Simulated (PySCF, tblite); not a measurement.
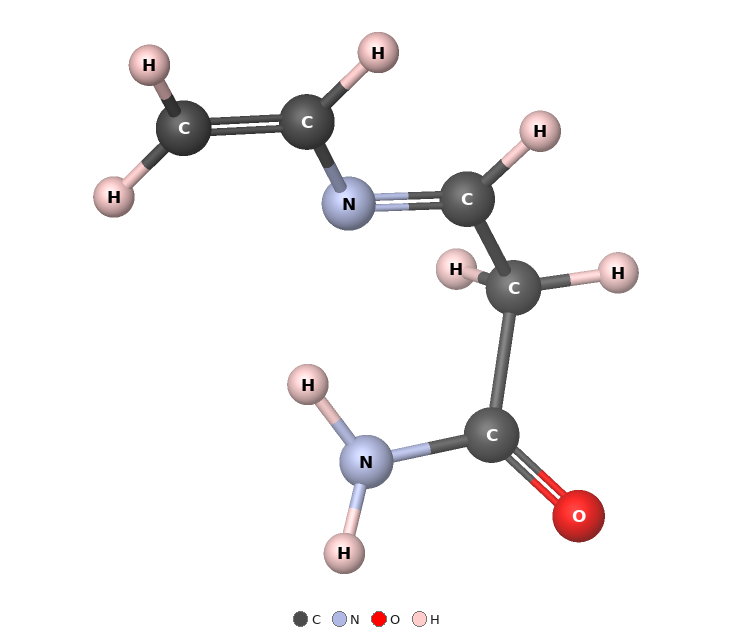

Ball-and-stick drawing of a structure. Multiple sticks mark multiple bonds (one Kekulé form).

Computed geometry: GFN2-xTB optimisation. A GFN2-xTB frequency run at this geometry shows a minimum.

Question: Count the atoms of each element.

Answer: C5H8N2O, 16 atoms: 5 carbon, 8 hydrogen, 2 nitrogen and 1 oxygen.

Question: How many bonds of each kind are drawn?

Answer: 6 C–H, 3 C–C, 3 C–N, 2 N–H, 1 C–O.

More results for the same structure follow; atom numbers are the same in all pictures, views and colours differ.

## Symmetry

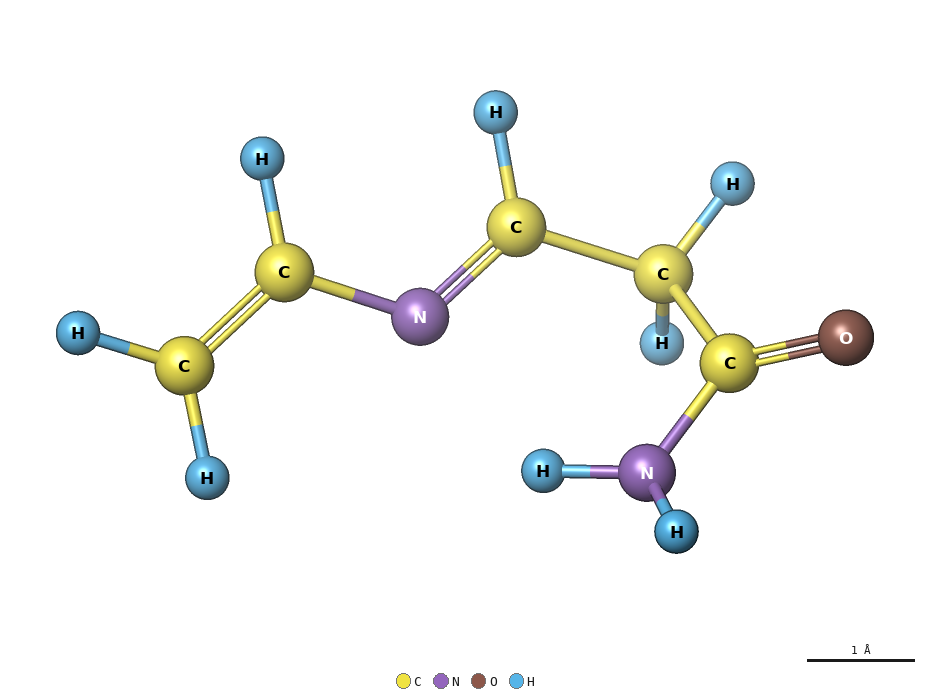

Distant atoms are faded towards the background colour. A GFN2-xTB frequency run at this geometry shows a minimum. Masses are those of the most abundant isotopes; constants are for the rigid equilibrium geometry.

Question: What kind of rotor is it, and what are its rotational constants in GHz?

Answer: An asymmetric top (C1): A = 5.27, B = 1.05, C = 0.918 GHz. Ray's parameter κ is −0.94, close to the prolate limit.

## Electronic properties

A GFN2-xTB frequency run at this geometry shows a minimum. Properties computed with B3LYP/def2-SVPD, gas phase (PySCF 2.14.0). Excitations: vertical, linear response.

Question: Estimate the lowest vertical singlet excitation.

Answer: 4.48 eV.

Question: Give the mean static polarisability at this level.

Answer: 87.9 bohr³.

Question: Estimate the LUMO energy (Kohn–Sham orbital).

Answer: −1.85 eV.

Question: Estimate the HOMO energy (Kohn–Sham orbital).

Answer: −6.91 eV.

## NMR shielding

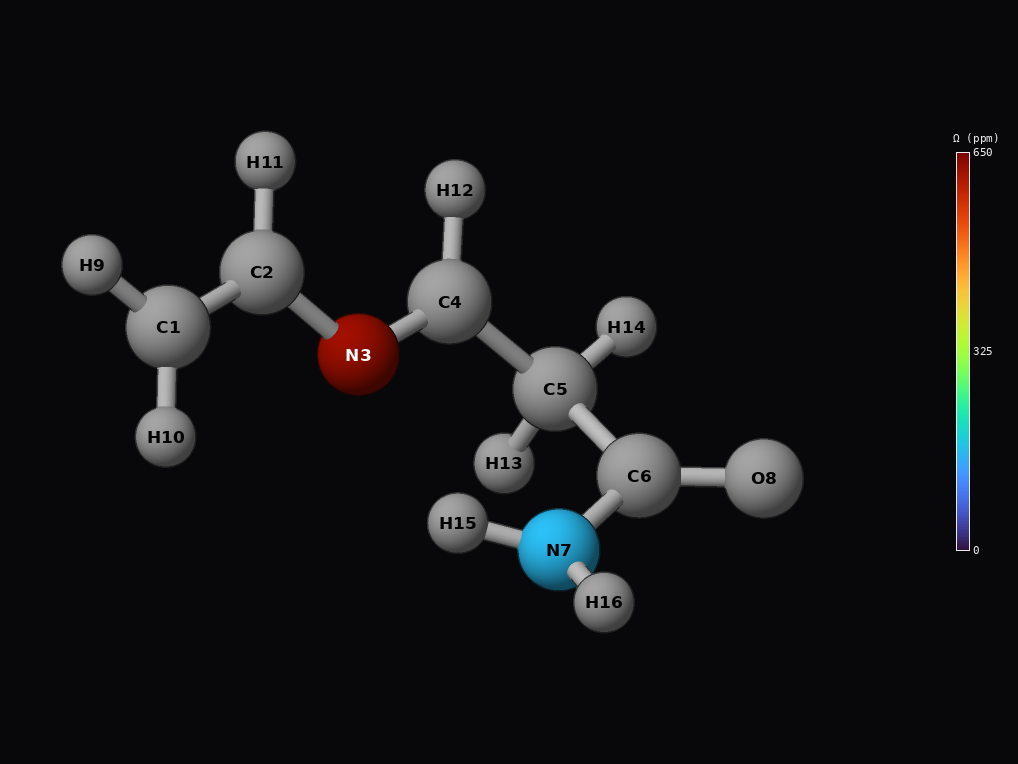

The N atoms are coloured by the span of their shielding tensor. A GFN2-xTB frequency run at this geometry shows a minimum. Properties computed with GIAO PBE0/pcSseg-1 NMR shielding, non-relativistic, gas phase (PySCF 2.14.0). Principal shieldings σ11 ≤ σ22 ≤ σ33, span Ω = σ33 − σ11, skew κ = 3(σiso − σ22)/Ω.

Question: Which N atom has the most anisotropic shielding?

Answer: N3, with a span of 622 ppm.

Give the shielding tensors of the N atoms.

```json
{"atom": "N3", "σ11": "−394.9", "σ22": "−134.5", "σ33": "227.2", "σiso": "−100.7", "Ω": "622.1", "κ": "0.16"}
{"atom": "N7", "σ11": "58.1", "σ22": "170.1", "σ33": "219.7", "σiso": "149.3", "Ω": "161.6", "κ": "−0.39"}
```

Shieldings and span in ppm.

## Quadrupole coupling

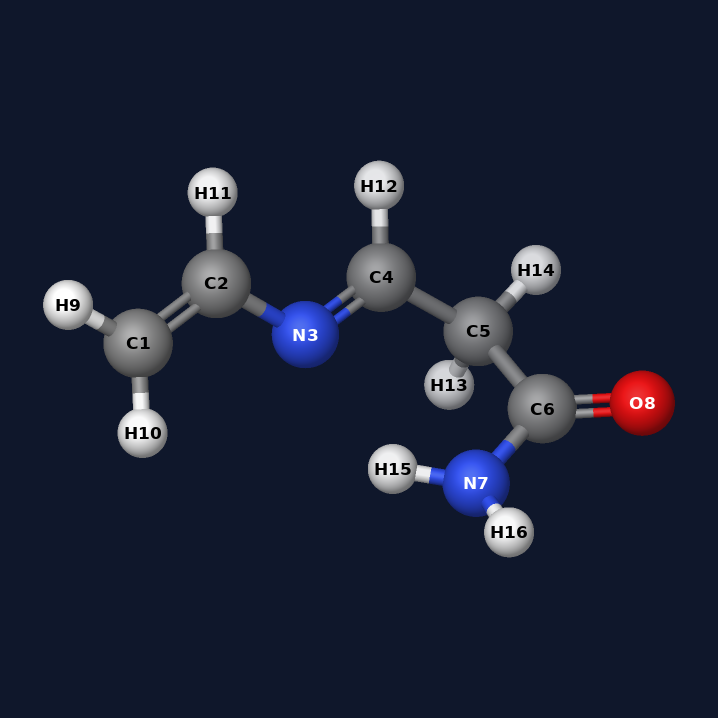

A GFN2-xTB frequency run at this geometry shows a minimum. Electric field gradients from the ground-state density, PBE0/pcSseg-1 (PySCF 2.14.0), non-relativistic apart from any core potentials.

Give the largest field-gradient component, the quadrupole coupling constant and the asymmetry for 14N at N3 (Q = 20.44 mb), 14N at N7 (Q = 20.44 mb), 17O at O8 (Q = −25.6 mb), 2H at H9 (Q = 2.86 mb), 2H at H10 (Q = 2.86 mb).

```csv
atom,V_zz (a.u.),e²qQ/h (MHz),η
N3,−1.018,−4.89,0.33
N7,−0.842,−4.04,0.27
O8,−1.592,9.58,0.03
H9,0.340,0.229,0.05
H10,0.338,0.227,0.04
```

Wall-clock times with 16 atoms in the input: PBE0/pcSseg-1 NMR shielding in PySCF, 34 s; TDDFT B3LYP/def2-SVPD in PySCF, 49 s. They ran on one thread of AMD EPYC 7R43. The hosts were shared with other jobs.
